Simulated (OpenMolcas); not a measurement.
**HF (hydrogen fluoride), step by step**

We compute the energy (UHF/pcseg-0), then the energy (CASSCF(2,2)/pcseg-0), then the energy (CASPT2(2,2)/pcseg-0), then the energy (SC-NEVPT2(2,2)/pcseg-0), then a single-point energy (MRCI(2,2)/pcseg-0) of HF (hydrogen fluoride). 

Program for the calculation: OpenMolcas 26.06.

### 1 The molecule

HF has 2 atoms, charge 0, and is taken as a singlet. SMILES: `F`. The F1–H2 distance was set to 1.610 Å, away from the relaxed value.

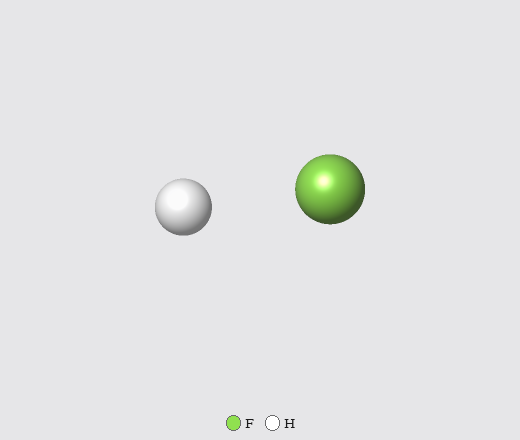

Viewed from a chosen angle; fluorine green, hydrogen white.

### 2 The energy at UHF/pcseg-0 (run 1)

File step1.inp:

```
* FH Hartree-Fock

&gateway
 baslib
 $CurrDir
 coord
 2
 angstrom
 F       -0.974973       0.361490      -0.490986
 H        0.390000      -0.144600       0.196400
 basis
 pcseg-0
 group
 NoSym

&seward

&scf
 uhf
 scramble
 0.25
 prorbitals
 1 1
```

The basis set pcseg-0 is read from a file made from the Basis Set Exchange's data (not shown).

On the command line:

```console
$ export MOLCAS_MEM=1860
$ pymolcas step1.inp > step1.log
```

Log, shortened:

```text
--- Start Module: gateway ---
[...]
--- Stop Module: gateway /rc=_RC_ALL_IS_WELL_ ---
--- Start Module: seward ---
[...]
      Basis functions           11
--- Stop Module: seward /rc=_RC_ALL_IS_WELL_ ---
--- Start Module: scf ---
[...]
       Convergence after  26 Iterations
[...]
::    Total SCF energy                                -99.5939383718
[...]
      Total spin, S                                     0.4800143164
[...]
      Total electronic charge=   10.000000
      Total            charge=   -0.000000
[...]
      Dipole Moment (debye):
      Origin of the operator (angstrom)=   -0.9062    0.3360   -0.4564
                   X=  7.1843E-01               Y= -2.6637E-01               Z=  3.6179E-01           Total=  8.4734E-01
      Quadrupole Moment (debye*angstrom):
[...]
--- Stop Module: scf /rc=_RC_ALL_IS_WELL_ ---
[...]
```

Run time: 2.1 s. Hardware: 1 thread of Arm Neoverse V1, shared host; peak memory 0.37 GiB.

### 3 A single-point energy at CASSCF(2,2)/pcseg-0 (run 2)

File step2.input:

```
&GATEWAY
BasLib=$CurrDir
Coord
2
angstrom
F       -0.974973       0.361490      -0.490986
H        0.390000      -0.144600       0.196400
Basis=pcseg-0
Group=NoSym
&SEWARD
&RASSCF
FileOrb=$CurrDir/step1.UnaOrb
Spin=1
Nactel=2 0 0
Inactive=4
Ras2=2
OrbListing=Nothing
OrbAppear=Compact
```

The basis set pcseg-0 is read from a file made from the Basis Set Exchange's data (not shown).

On the command line:

```console
$ export MOLCAS_MEM=1860
$ pymolcas step2.input > step2.log
```

Log, shortened:

```text
--- Start Module: gateway ---
[...]
--- Stop Module: gateway /rc=_RC_ALL_IS_WELL_ ---
--- Start Module: seward ---
[...]
      Basis functions           11
--- Stop Module: seward /rc=_RC_ALL_IS_WELL_ ---
--- Start Module: rasscf ---
[...]
      Number of active orbitals                  2
[...]
      Spin quantum number                      0.0
[...]
      Active orbitals                            2
[...]
      Number of CSFs                             3
[...]
      Number of root(s) required                 1
[...]
      Convergence after  9 iterations
[...]
      printout of CI-coefficients larger than  0.05 for root  1
      energy=     -99.630618
      conf/sym  11     Coeff  Weight
             1  20  -0.93695 0.87787
             3  02   0.34948 0.12213
      Natural orbitals and occupation numbers for root  1
      sym 1:   1.755733   0.244267
      ************************************************************************************************************************
      *                                                    Final results                                                     *
[...]
::    RASSCF root number  1 Total energy:    -99.63061844
[...]
      Total electronic charge=   10.000000
      Total            charge=   -0.000000
[...]
      Dipole Moment (debye):
      Origin of the operator (angstrom)=   -0.9062    0.3360   -0.4564
                   X=  1.0506E+00               Y= -3.8954E-01               Z=  5.2908E-01           Total=  1.2391E+00
      Quadrupole Moment (debye*angstrom):
[...]
--- Stop Module: rasscf /rc=_RC_ALL_IS_WELL_ ---
[...]
```

Run time: 1.8 s. Hardware: 1 thread of Arm Neoverse V1, shared host; peak memory 0.37 GiB.

### 4 A single-point energy at CASPT2(2,2)/pcseg-0 (run 3)

File step3.inp:

```
&GATEWAY
 BASLIB=$CurrDir
 COORD
 2
 angstrom
 F       -0.974973       0.361490      -0.490986
 H        0.390000      -0.144600       0.196400
 BASIS=pcseg-0
 GROUP=NoSym

&SEWARD

&RASSCF
 FILEORB=$CurrDir/step2.RasOrb
 SPIN=1
 NACTEL=2 0 0
 INACTIVE=4
 RAS2=2
 ORBLISTING=Nothing
 ORBAPPEAR=Compact

&CASPT2
 IMAGINARY=0.1
 FROZEN=1
```

The basis set pcseg-0 is read from a file made from the Basis Set Exchange's data (not shown).

On the command line:

```console
$ export MOLCAS_MEM=1860
$ pymolcas step3.inp > step3.log
```

Log, shortened:

```text
--- Start Module: gateway ---
[...]
--- Stop Module: gateway /rc=_RC_ALL_IS_WELL_ ---
[...]
      Basis functions           11
[...]
--- Start Module: rasscf ---
[...]
      Number of active orbitals                  2
[...]
      Spin quantum number                      0.0
[...]
      Active orbitals                            2
[...]
      Number of CSFs                             3
[...]
      Number of root(s) required                 1
[...]
      Convergence after  4 iterations
[...]
      printout of CI-coefficients larger than  0.05 for root  1
      energy=     -99.630618
      conf/sym  11     Coeff  Weight
             1  20  -0.93695 0.87787
             3  02   0.34947 0.12213
      Natural orbitals and occupation numbers for root  1
      sym 1:   1.755734   0.244266
      ************************************************************************************************************************
      *                                                    Final results                                                     *
[...]
::    RASSCF root number  1 Total energy:    -99.63061844
[...]
      Total electronic charge=   10.000000
      Total            charge=   -0.000000
[...]
      Dipole Moment (debye):
      Origin of the operator (angstrom)=   -0.9062    0.3360   -0.4564
                   X=  1.0506E+00               Y= -3.8954E-01               Z=  5.2909E-01           Total=  1.2392E+00
      Quadrupole Moment (debye*angstrom):
[...]
--- Stop Module: rasscf /rc=_RC_ALL_IS_WELL_ ---
--- Start Module: caspt2 ---
[...]
 ###    WARNING: User changed nr of frozen orbitals.                         ###
 ###############################################################################
[...]
      E2 (Variational):          -0.0964915037
      Total energy:             -99.7271099429
[...]
      Reference weight:           0.98160
[...]
::    CASPT2 Root  1     Total energy:    -99.72710994
[...]
--- Stop Module: caspt2 /rc=_RC_ALL_IS_WELL_ ---
[...]
```

It took 1.6 s on 1 thread of Arm Neoverse V1, shared host; peak memory 0.37 GiB.

### 5 A single-point energy at SC-NEVPT2(2,2)/pcseg-0 (run 4)

File step4.inp:

```
&GATEWAY
BasLib
$CurrDir
Coord
2
angstrom
F       -0.974973       0.361490      -0.490986
H        0.390000      -0.144600       0.196400
Basis
pcseg-0
Group
NoSym
&SEWARD
&RASSCF
FileOrb
$CurrDir/step2.RasOrb
Spin
1
Nactel
2 0 0
Inactive
4
Ras2
2
OrbListing
Nothing
OrbAppear
Compact
&CASPT2
SC-NEVPT2
Frozen
1
```

The basis set pcseg-0 is read from a file made from the Basis Set Exchange's data (not shown).

On the command line:

```console
$ export MOLCAS_MEM=1860
$ pymolcas step4.inp > step4.log
```

Log, shortened:

```text
--- Start Module: gateway ---
[...]
--- Stop Module: gateway /rc=_RC_ALL_IS_WELL_ ---
[...]
      Basis functions           11
[...]
--- Start Module: rasscf ---
[...]
      Number of active orbitals                  2
[...]
      Spin quantum number                      0.0
[...]
      Active orbitals                            2
[...]
      Number of CSFs                             3
[...]
      Number of root(s) required                 1
[...]
      Convergence after  4 iterations
[...]
      printout of CI-coefficients larger than  0.05 for root  1
      energy=     -99.630618
      conf/sym  11     Coeff  Weight
             1  20  -0.93695 0.87787
             3  02   0.34947 0.12213
      Natural orbitals and occupation numbers for root  1
      sym 1:   1.755734   0.244266
      ************************************************************************************************************************
      *                                                    Final results                                                     *
[...]
::    RASSCF root number  1 Total energy:    -99.63061844
[...]
      Total electronic charge=   10.000000
      Total            charge=   -0.000000
[...]
      Dipole Moment (debye):
      Origin of the operator (angstrom)=   -0.9062    0.3360   -0.4564
                   X=  1.0506E+00               Y= -3.8954E-01               Z=  5.2909E-01           Total=  1.2392E+00
      Quadrupole Moment (debye*angstrom):
[...]
--- Stop Module: rasscf /rc=_RC_ALL_IS_WELL_ ---
--- Start Module: caspt2 ---
[...]
 ###    WARNING: User changed nr of frozen orbitals.                         ###
 ###############################################################################
[...]
      E2 (Variational):          -0.0966306373
[...]
      E2 (Variational):          -0.0965716377
      Total energy:             -99.7271900768
[...]
      Reference weight:           0.98155
[...]
::    SC-NEVPT2 Root  1     Total energy:    -99.72719008
[...]
--- Stop Module: caspt2 /rc=_RC_ALL_IS_WELL_ ---
[...]
```

Run time: 1.6 s. Hardware: 1 thread of Arm Neoverse V1, shared host; peak memory 0.37 GiB.

### 6 A single-point energy at MRCI(2,2)/pcseg-0 (run 5)

File step5.inp:

```
>>> EXPORT MOLCAS_PRINT=2
&GATEWAY
BasLib = $CurrDir
Coord
2
angstrom
F       -0.974973       0.361490      -0.490986
H        0.390000      -0.144600       0.196400
Basis = pcseg-0
Group = NoSym
&SEWARD
&RASSCF
FileOrb = $CurrDir/step2.RasOrb
Spin = 1
Nactel = 2 0 0
Inactive = 4
Ras2 = 2
OrbListing = Nothing
OrbAppear = Compact
&MOTRA
LumOrb
Frozen = 1
&GUGA
Electrons = 8
Spin = 1
Inactive = 3
Active = 2
CIAll = 1
&MRCI
SDCI
```

The basis set pcseg-0 is read from a file made from the Basis Set Exchange's data (not shown).

On the command line:

```console
$ export MOLCAS_MEM=1860
$ pymolcas step5.inp > step5.log
```

Log, shortened:

```text
--- Start Module: gateway ---
[...]
--- Stop Module: gateway /rc=_RC_ALL_IS_WELL_ ---
[...]
      Basis functions           11
[...]
      Number of active orbitals                  2
[...]
      Spin quantum number                      0.0
[...]
      Active orbitals                            2
[...]
      Number of CSFs                             3
[...]
      Number of root(s) required                 1
[...]
      Convergence after  4 iterations
[...]
      printout of CI-coefficients larger than  0.05 for root  1
      energy=     -99.630618
      conf/sym  11     Coeff  Weight
             1  20  -0.93695 0.87787
             3  02   0.34947 0.12213
      Natural orbitals and occupation numbers for root  1
      sym 1:   1.755734   0.244266
      ************************************************************************************************************************
      *                                                    Final results                                                     *
[...]
::    RASSCF root number  1 Total energy:    -99.63061844
[...]
      Dipole Moment (debye):
      Origin of the operator (angstrom)=   -0.9062    0.3360   -0.4564
                   X=  1.0506E+00               Y= -3.8954E-01               Z=  5.2909E-01           Total=  1.2392E+00
      Quadrupole Moment (debye*angstrom):
[...]
      *** WARNING: Default frozen orbitals is overwritten by user input.
      *** Default values:   1
[...]
--- Start Module: guga ---
[...]
--- Stop Module: guga /rc=_RC_ALL_IS_WELL_ ---
--- Start Module: mrci ---
[...]
       (But an ACPF correction will be computed)
       USE THE DEFAULT ACPF G-VALUE GFAC=  0.25000000000000000
[...]
                      CI ENERGY:   -99.72887374
[...]
                ACPF CORRECTION:    -0.00146068
[...]
      Total electronic charge=   10.000000
      Total            charge=   -0.000000
[...]
     ACPF CORRECTION:     -0.00146068
[...]
  CI State   1     Total energy:    -99.72887374     QDav:     -0.00195727     QACPF:     -0.00146068
[...]
--- Stop Module: mrci /rc=_RC_ALL_IS_WELL_ ---
[...]
```

Wall time 1.7 s (1 thread of Arm Neoverse V1, shared host); peak memory 0.37 GiB.

### 7 Results

| quantity | value |
| --- | --- |
| run 1, UHF/pcseg-0: total energy | -99.59394 Eh |
| run 1, UHF/pcseg-0: dipole moment | 0.85 D |
| run 1, UHF/pcseg-0: HOMO energy | -14.12 eV |
| run 1, UHF/pcseg-0: LUMO energy | 2.31 eV |
| run 1, UHF/pcseg-0: HOMO–LUMO gap | 16.43 eV |
| run 1, UHF/pcseg-0: ⟨S²⟩ | 0.710 |
| run 2, CASSCF(2,2)/pcseg-0: total energy | -99.63062 Eh |
| run 2, CASSCF(2,2)/pcseg-0: dipole moment (CASSCF density) | 1.24 D |
| run 3, CASPT2(2,2)/pcseg-0: total energy | -99.72711 Eh |
| run 3, CASPT2(2,2)/pcseg-0: dipole moment (CASSCF density) | 1.24 D |
| run 4, SC-NEVPT2(2,2)/pcseg-0: total energy | -99.72719 Eh |
| run 4, SC-NEVPT2(2,2)/pcseg-0: dipole moment (CASSCF density) | 1.24 D |
| run 5, MRCI(2,2)/pcseg-0: total energy | -99.72887 Eh |
| run 5, MRCI(2,2)/pcseg-0: dipole moment (CASSCF density) | 1.24 D |

**Reading.** ⟨S²⟩ (run 1, UHF/pcseg-0) is 0.71 where a pure singlet has 0.00: the reference is spin-contaminated.
